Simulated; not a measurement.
# What other settings do to the phonons of KF(001) slab, 2 layers

Wanted: the effect of changed and faulty phonon settings on KF(001) slab, 2 layers.

Calculated with an electronic-structure code; DFT LDA, scalar-relativistic, plane waves, PAW; PAW set soft_1.

## (1) The structure

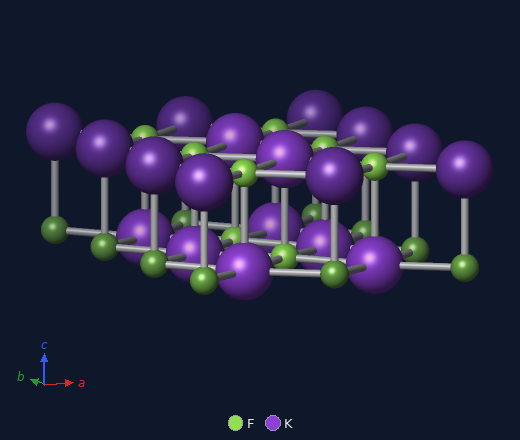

Start, viewed slightly off an axis; fluorine green, potassium purple. 1×2×1 cells are drawn. Some periodic images of atoms are drawn too.

The cell holds 4 atoms: 2 F and 2 K. Cell: a = 3.582 Å, b = 3.582 Å, c = 29.150 Å, α = 90.0°, β = 90.0°, γ = 90.0°. Vacuum lies along c.

## (2) Linear response at the zone centre

The cell comes from relaxations at this level that are not shown. The zone centre comes first: it holds the modes that light can see, as far as symmetry allows. The response to a homogeneous field gives the Born charges and the dielectric tensor.

Input file input.yaml:

```yaml
crystal:
  lattice:
    - [2.5329765977, 2.5329765977, 0.0]
    - [-2.5329765977, 2.5329765977, 0.0]
    - [0.0, 0.0, 29.1500029]
  atoms:
    - { symbol: F, position: [0.5, 0.5, 0.2262840388] }
    - { symbol: F, position: [0.0, 0.0, 0.3114517567] }
    - { symbol: K, position: [0.0, 0.0, 0.2242109614] }
    - { symbol: K, position: [0.5, 0.5, 0.3135248341] }
  periodic: [true, true, false]
kpoints:
  mp_grid: { grid: [8, 8, 1] }
hamiltonian:
  xc: lda
  pseudopotentials: { kind: paw, paw: { folder: soft_1 }, xc_functional: pbe }
scf:
  occupations: { method: fixed }
output:
  eigenvalues: true
phonons:
  method: dfpt
  dielectric: true
```

Started as:

```console
$ dft run input.yaml --threads 8 --pin off --max-ram 16384MiB --backend cpu --events-out ev --progress --plain --runs-dir out
```

Numbers of over 12 decimals in the logs are rounded to 6 here.

Output:

```text
Warning: phonons.dielectric: true without phonons.rigid_motions: the static dielectric tensor ε⁰ will be withheld (ε∞, Z* and the rows of modes are given); for a crystal or a slab, whose only rigid motions are the translations, set phonons.rigid_motions: translations
Warning: crystal.symmetry: narrowed to the stabiliser of the run's FFT grids — unitary ops 16 → 8. A phonons.method: dfpt run fills in the rows of the dynamical matrix that it does not solve by its symmetry operations, which is exact only for operations that map its FFT grids onto themselves: filled in by any other, the frequencies could depend on the order in which like atoms are typed, or, by more than the grids' own error, on where the crystal sits among the grids' points. Excluded: 8 operations. The run can therefore solve more perturbations, solve them on more k-points, or both, and cost more. [rest of the remark cut]
Engine: dft, x86_64-unknown-linux-gnu
Pseudopotentials: kind: paw
Pseudopotential: F, paw, valence charge 7, recommended cutoff 420 eV (normal), soft_1/F.paw
Pseudopotential: K, paw, valence charge 9, recommended cutoff 420 eV (normal), soft_1/K.paw
Functional definition: SPW92
  exchange = slater_x
  correlation = pw_c
Crystal: 4 atoms, lattice volume = 374.051 Å³
Basis set: ecut = 420 eV, 7269 PW (Γ), exchange–correlation on 48×48×400 points (8 copies of the dense FFT grid, shifted against one another)
Bands: 20, of which v1, the nominal top of the filled ones, is band 16 counted from 1 (15 counted from 0)
Symmetry: 16 space group operations
k-points: 21 of 64 (irreducible under 2 space group operations, time reversal used)
Non-local potential: F, projectors of the file, l = 0: 2, l = 1: 2, l = 2: 1
Non-local potential: K, projectors of the file, l = 0: 3, l = 1: 2, l = 2: 2
PAW form: soft (Blöchl's): semilocal exchange-correlation on the pseudo side does not see the compensation charge
PAW frozen core: F, regenerated for the run's functional, and the local potential with it (the file was generated under x = pbe(κ = 0.804, μ = 0.219515), c = pbe(β = 0.066725))
PAW frozen core: K, regenerated for the run's functional, and the local potential with it (the file was generated under x = pbe(κ = 0.804, μ = 0.219515), c = pbe(β = 0.066725))
PAW one-centre angular grid: F, 110 points (default); XC on 64 Gauss nodes
PAW one-centre angular grid: K, 110 points (default); XC on 64 Gauss nodes
Initial density: superposition of atomic densities (neutral atoms: chi_scale 0, normalization atom)
Initial wavefunctions: pseudopotential atomic-orbital guess
Functional: x = slater, c = lda
SCF iter   1: F=—  HF=-4588.401995 eV  |F-HF|=—  |Δ(HF+E_count)|=         —  Δρ=4.28e-2  dr2=8.72e0  ethr=3.10e-3  ⟨swp⟩=8.8  Hψ=2644  notcnv=0  defer=34
preconditioner: auto → Resta (q_TF=auto, 1.811 Å⁻¹)  ε∞=1.3  [insulator: Δε(μ)=9.479 eV  Ē_g=17.349 eV  n_scr=36 (ndim 8)  ℏωp=10.2 eV  f_vac=0.721  ε∞_Penn≈1.3  vacuum switching on, ρ_ref=2.2e-2 e/Å³]
SCF iter   2: F=—  HF=-4585.687479 eV  |F-HF|=—  |Δ(HF+E_count)|=    2.71e0  Δρ=3.23e-2  dr2=1.77e0  ethr=3.10e-3  ⟨swp⟩=4.0  Hψ=1215  notcnv=0  defer=32
SCF iter   3: F=—  HF=-4585.232982 eV  |F-HF|=—  |Δ(HF+E_count)|=   4.54e-1  Δρ=5.81e-3  dr2=2.51e-1  ethr=3.10e-3  ⟨swp⟩=2.5  Hψ=984  notcnv=0  defer=31
SCF iter   4: F=—  HF=-4585.140748 eV  |F-HF|=—  |Δ(HF+E_count)|=   9.22e-2  Δρ=3.36e-3  dr2=2.45e-2  ethr=7.84e-4  ⟨swp⟩=3.1  Hψ=916  notcnv=0  defer=40
SCF iter   5: F=—  HF=-4585.135780 eV  |F-HF|=—  |Δ(HF+E_count)|=   4.97e-3  Δρ=8.73e-4  dr2=2.04e-3  ethr=7.64e-5  ⟨swp⟩=3.7  Hψ=808  notcnv=0  defer=42
SCF iter   6: F=—  HF=-4585.135443 eV  |F-HF|=—  |Δ(HF+E_count)|=   3.37e-4  Δρ=2.67e-4  dr2=2.47e-4  ethr=6.38e-6  ⟨swp⟩=3.0  Hψ=812  notcnv=0  defer=42
SCF iter   7: F=—  HF=-4585.135385 eV  |F-HF|=—  |Δ(HF+E_count)|=   5.82e-5  Δρ=6.60e-5  dr2=1.56e-5  ethr=7.71e-7  ⟨swp⟩=2.3  Hψ=654  notcnv=0  defer=42
SCF iter   8: F=—  HF=-4585.135383 eV  |F-HF|=—  |Δ(HF+E_count)|=   2.11e-6  Δρ=7.38e-6  dr2=1.72e-7  ethr=4.86e-8  ⟨swp⟩=2.2  Hψ=695  notcnv=0  defer=42
SCF iter   9: F=—  HF=-4585.135340 eV  |F-HF|=—  |Δ(HF+E_count)|=   4.30e-5  Δρ=1.18e-6  dr2=2.66e-9  ethr=5.38e-10  ⟨swp⟩=3.2  Hψ=931  notcnv=0  defer=42
SCF iter  10: F=-4585.135340 eV  HF=-4585.135340 eV  |F-HF|=2.09e-11  |Δ(HF+E_count)|=  6.28e-10  Δρ=2.00e-7  dr2=8.58e-11  ethr=1.00e-12  ⟨swp⟩=15.5  Hψ=4328  notcnv=0
SCF 1 converged in 10 iterations: F = -4585.135340 eV  dr2 = 8.58e-11
  greatest PAW one-centre occupation: 0.985 electrons in one spin orbital (limit 2), on the K atom at site 3 (counted from 0), in its partial waves of l = 0
DFPT response loops at Γ: preconditioner auto → none (the input reference at scf.mixing.eps_inf says where Resta's filter doesn't serve); β = 0.50; Broyden in place of MSR1
SCF converged after 10 iterations
Free energy (F): -4585.135340 eV
Harris-Foulkes:  -4585.135340 eV  (|F-HF|=2.09e-11)
Internal energy: -4585.135340 eV  (E = F + TS)
E sigma→0 (E₀):  -4585.135340 eV
Fermi energy:    -6.336877 eV
--- Per-component energies (eV) ---
  E_band       = -494.764653
  E_kinetic    = 905.393218
  E_local      = -43653.346986  (includes V_loc(G=0)·N_el)
  E_nonlocal   = 209.603639
  E_hartree    = 21389.448007
  E_xc         = -419.367691
  E_vxc        = -526.154496  (∫ρ·V_xc dr)
  E_paw        = -1869.337541  (= ΣΔE_a)
  E_vpaw       = -209.157172  (= ΣTr[D̂ρ^β])
  E_aug_tail   = 0.001407  (compensation charges beyond the density's cutoff)
  E_ewald      = 18851.729105
  E_core_change = 0.741504  (= ΣΔE_core)
  E_smearing   = -0.000000  (= −TS)
  E_closure    = -0.000000  (closes the sum)
  Σ components = -4585.135340   (vs F -4585.135340, Δ=0.00e0)
--- Band table (eV; the first three rows and the last of 21) ---
  k-point 0: bands = [... 12 lower, -6.3666, -6.3666, -6.3369, -6.3369, -0.8614 (-0.8616°), -0.4945 (-0.4962°), 0.3840, 0.5035]
  k-point 1: bands = [... 12 lower, -6.4758, -6.4683, -6.4374, -6.4129, -0.6467 (-0.6470°), -0.3190 (-0.3206°), 0.5785, 0.6851]
  k-point 2: bands = [... 12 lower, -6.6821, -6.6082, -6.6065, -6.5930, -0.0535 (-0.0538°), 0.1957 (0.1944°), 1.1472, 1.2247]
  k-point 20: bands = [... 12 lower, -6.4610, -6.4610, -6.3671, -6.3671, 2.2055, 2.2055, 3.7930, 3.7930]
  ° read free of the cell's end (the report's vacuum.weakly_bound_levels)
--- Phonons (Γ-DFPT): 8 representative perturbations + reference, on 21 of 64 k-points (Σ response iterations 38) ---
  ASR residual: 3.294e-4 → 0.000e0 eV/Å²; symmetrization residual: 5.119e-6 eV/Å²
  The last average, over the group as it would stand without the narrowing to the FFT grids, took up to 1.170e-6 eV/Å² of the zone centre's force constants
  ASR residual per site (eV/Å²): 3.28e-4 3.29e-4 1.12e-4 1.10e-4
  Γ frequencies (cm⁻¹): 0.00 0.00 0.00 69.35 69.35 161.80 191.70 236.94 236.94 239.87 239.87 284.27
  ε∞ (high-frequency dielectric tensor):
        1.207931    -0.000000     0.000000
        0.000000     1.207931     0.000000
        0.000000     0.000000     1.101154
  α∞ (the layer's polarisability for a field applied outside it; Å, Gaussian; ε∞ is over the cell's 29.150 Å):
        0.482334    -0.000000     0.000000
        0.000000     0.482334     0.000000
        0.000000     0.000000     0.234644
  ε⁰ (static dielectric tensor): not given — the deck does not say what the cell's rigid motions are, and on a molecule in a box or a wire the rigid rotations would enter the sum over the modes at Γ. For a crystal or a slab, whose only rigid motions are the translations, set phonons.rigid_motions: translations.
  Born effective charges Z* (e; rows j = field, columns β = displacement):
    site 0:
        -1.19620    0.00000    0.00000
         0.00000   -1.19620    0.00000
        -0.00000    0.00000   -0.51906
    site 1:
        -1.19620    0.00000    0.00000
         0.00000   -1.19620    0.00000
         0.00000   -0.00000   -0.51906
    site 2:
         1.19620    0.00000    0.00000
        -0.00000    1.19620    0.00000
         0.00000   -0.00000    0.51906
    site 3:
         1.19620   -0.00000    0.00000
         0.00000    1.19620    0.00000
        -0.00000    0.00000    0.51906
  Z* charge neutrality: 2.766e-5 e pre-enforcement
  k-mesh period / interband length: 28.7 Å / 0.84 Å = 34.21 at k = (0.0000, 0.0000, 0.0000), direct gap 5.475 eV — 14 or more, which is no proof of convergence; an axis of the mesh has one division: compare the results on two meshes, or along an axis of vacuum in a longer cell
  optical modes at Γ without the LO–TO term, one row a degenerate level:
      ω (cm⁻¹)  modes    IR ((D/Å)²/amu)
         69.35      2             0.0000
        161.80      1             0.0000
        191.70      1             0.0000
        236.94      2            10.3278
        239.87      2             0.0000
        284.27      1             0.9723
```

The job ended after 11 s (8 threads of AMD EPYC 9B45 (Zen 5), shared host; peak memory 1.2 GiB).

Numbers from this step:

```
gap on the k-mesh                                       : 5.475 eV
sum-rule residual before enforcement                    : 3.29e-4 eV/Å²
miss of the charge sum rule                             : 2.77e-5 e
point group                                             : 4/mmm
area per atom                                           : 3.208 Å²
highest optical mode at the zone centre (no LO-TO term) : 284.3 cm⁻¹
lowest optical zone-centre mode                         : 69.35 cm⁻¹
largest Born charge (third of the trace)                : -0.9705 e
```

Without the LO-TO term. Patterns of degenerate modes are one choice out of their space. Modes at Γ, with each element's share of the kinetic energy:

```
mode  frequency (cm⁻¹)  symmetry  F %  K %
   1               0.0  acoustic   33   67
   2               0.0  acoustic   33   67
   3               0.0  acoustic   33   67
   4              69.3        Eg   33   67
   5              69.3        Eg   33   67
   6             161.8       A1g    0  100
   7             191.7       A1g  100    0
   8             236.9        Eu   67   33
   9             236.9        Eu   67   33
  10             239.9        Eg   67   33
  11             239.9        Eg   67   33
  12             284.3       A2u   67   33
```

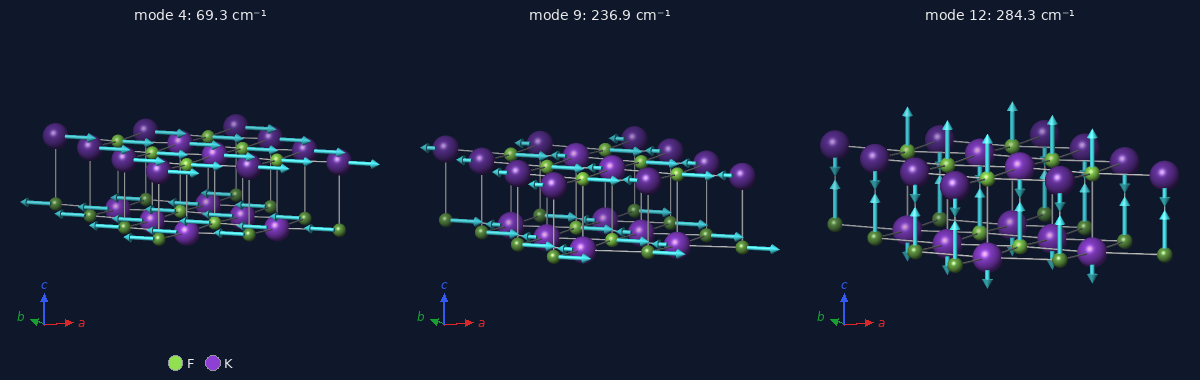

Displacement patterns of modes 4, 9 and 12 at Γ; arrows are exaggerated. 1×2×1 cells are drawn. Some periodic images of atoms are drawn too.

Before it was imposed, the acoustic sum rule was missed by 3.3e-4 eV/Å² and the charge sum rule by 2.8e-5 e. Small misses are needed for a sound result but don't prove that mesh and cutoff are converged. The lowest optical mode is real, 69.3 cm⁻¹.

## (3) Phonons on a q mesh

Stability and thermal properties need the whole zone. Linear response on a 4×4×1 q mesh gives force constants as far as a supercell of that size would.

input.yaml: that of step 2 with these lines changed.

```diff
@@ -22,2 +22,7 @@
   method: dfpt
-  dielectric: true
+  dielectric: false
+  qmesh: [4, 4, 1]
+  temperatures: { t_max: 1000, t_step: 50 }
+  qpath:
+    path: [[0.0, 0.0, 0.0], [0.0, 0.5, 0.0], [0.5, 0.5, 0.0], [0.0, 0.0, 0.0]]
+    npoints: 10
```

Output:

```text
[...]
Crystal: 4 atoms, lattice volume = 374.051 Å³
Basis set: ecut = 420 eV, 7269 PW (Γ), exchange–correlation on 48×48×400 points (8 copies of the dense FFT grid, shifted against one another)
Bands: 20, of which v1, the nominal top of the filled ones, is band 16 counted from 1 (15 counted from 0)
Symmetry: 16 space group operations
k-points: 15 of 64 (irreducible under 8 space group operations)
[...]
SCF iter   1: F=—  HF=-4588.401715 eV  |F-HF|=—  |Δ(HF+E_count)|=         —  Δρ=4.28e-2  dr2=8.73e0  ethr=3.10e-3  ⟨swp⟩=8.5  Hψ=1837  notcnv=0  defer=24
[...]
SCF iter  11: F=-4585.135340 eV  HF=-4585.135340 eV  |F-HF|=1.46e-11  |Δ(HF+E_count)|=  2.09e-11  Δρ=2.90e-8  dr2=3.14e-12  ethr=1.00e-12  ⟨swp⟩=15.8  Hψ=2623  notcnv=0
SCF 1 converged in 11 iterations: F = -4585.135340 eV  dr2 = 3.14e-12
[...]
NSCF: frozen V_eff on 15 k-points
[...]
DFPT response loops at q = (0, 0, 0) (fractional): preconditioner auto → none (the input reference at scf.mixing.eps_inf says where Resta's filter doesn't serve); β = 0.50; Broyden in place of MSR1
[...]
SCF converged after 11 iterations
Free energy (F): -4585.135340 eV
[...]
Internal energy: -4585.135340 eV  (E = F + TS)
E sigma→0 (E₀):  -4585.135340 eV
Fermi energy:    -6.336876 eV
[...]
--- Band table (eV; the first three rows and the last of 15) ---
  k-point 0: bands = [... 12 lower, -6.3666, -6.3666, -6.3369, -6.3369, -0.8614 (-0.8616°), -0.4946 (-0.4963°), 0.3840, 0.5035]
  k-point 1: bands = [... 12 lower, -6.4758, -6.4683, -6.4374, -6.4129, -0.6467 (-0.6470°), -0.3190 (-0.3206°), 0.5785, 0.6851]
  k-point 2: bands = [... 12 lower, -6.6821, -6.6082, -6.6065, -6.5930, -0.0535 (-0.0538°), 0.1957 (0.1944°), 1.1472, 1.2247]
  k-point 14: bands = [... 12 lower, -6.4610, -6.4610, -6.3671, -6.3671, 2.2055, 2.2055, 3.7930, 3.7930]
  ° read free of the cell's end (the report's vacuum.weakly_bound_levels)
--- Phonons (Γ-DFPT): 8 representative perturbations + reference (Σ response iterations 38) ---
  ASR residual: 4.883e-5 → 0.000e0 eV/Å²; symmetrization residual: 1.547e-6 eV/Å²
[...]
ASR residual per site (eV/Å²): 4.85e-5 4.88e-5 2.50e-5 2.52e-5
[...]
--- Phonons (arbitrary-q DFPT): 6 irreducible q on the 4×4×1 mesh ---
  q = [0.0000, 0.0000, 0.0000] (star 1, of the zone-centre solve; hermiticity 8.18e-7, symmetrization 6.65e-13, taken by the last average 3.07e-7): -0.00 -0.00 -0.00 69.35 69.35 161.80 191.70 236.94 236.94 239.87 239.87 284.27
  q = [0.0000, 0.2500, 0.0000] (star 4, 8 solved perturbations in 416 linear systems a pass and spin channel, the states on 64 of 64 k-point pairs; hermiticity 9.35e-7, symmetrization 4.82e-10, taken by the last average 2.90e-7): 36.24 88.31 107.24 116.16 143.02 150.42 183.24 195.25 227.76 229.20 282.94 318.80
[...]
q = [0.2500, 0.2500, 0.0000] (star 4, 12 solved perturbations on 36 of 64 k-point pairs; hermiticity 9.62e-7, symmetrization 2.68e-10, taken by the last average 2.41e-7): 45.93 76.96 115.71 121.01 160.45 172.62 183.45 192.52 242.34 246.02 256.86 280.53
[...]
sum rule: each row above includes the acoustic sum rule's correction from the zone centre's row sums; it moved no ω² by more than (0.84 cm⁻¹)²
  mesh force constants: q→R imaginary residual 1.26e-18; ASR residual 4.883e-5 → 0.000e0 eV/Å²; symmetrization residual 8.882e-16 eV/Å²
  interpolated dispersion: 31 rows × 12 modes
  density of states and harmonic sums: on the 20×20×1 q-mesh, interpolated from the force constants of a 4×4×1 supercell (no non-analytic term)
  largest difference from the sums on the solved wave vectors: F 5.01e-2 eV, S 6.39e-5 and C_V 1.38e-5 eV/K
  zero-point energy: 0.129468 eV/cell   skipped modes (ω ≤ 0): 5, of them read as no rigid motion or as one in doubt: 2 (2.000e-2 modes/cell left out, lowest -5.57 cm⁻¹)   left out of the sums: 2.29e-3 of the cell's modes: C_V's classical limit lies that fraction below 3 k_B per atom; for a crystal, a wire or a layer, F and S can be off by more, and a phonons.interpolated_qmesh denser along its periods is the remedy for the sampling
```

The job ended after 79 s (8 threads; peak memory 1.7 GiB).

Numbers from this step:

```
sum-rule residual before enforcement                    : 4.88e-5 eV/Å²
lowest frequency on the path                            : -5.571 cm⁻¹
highest frequency on the path or at a solved wavevector : 324.8 cm⁻¹
lowest mode on the q mesh (acoustic modes at Γ apart)   : 36.24 cm⁻¹
```

(Part 1 of 2 ends here.)

[Logs are printed without paths, hosts, clocks, repeated set-up lines and the standing remarks that a program may print on its own settings, such as how far it seeks lower states.]

[Hosts, paths, dates, database ids (printed as entryN), source tags and the programs' standing remarks are cut or masked in the printed files.]
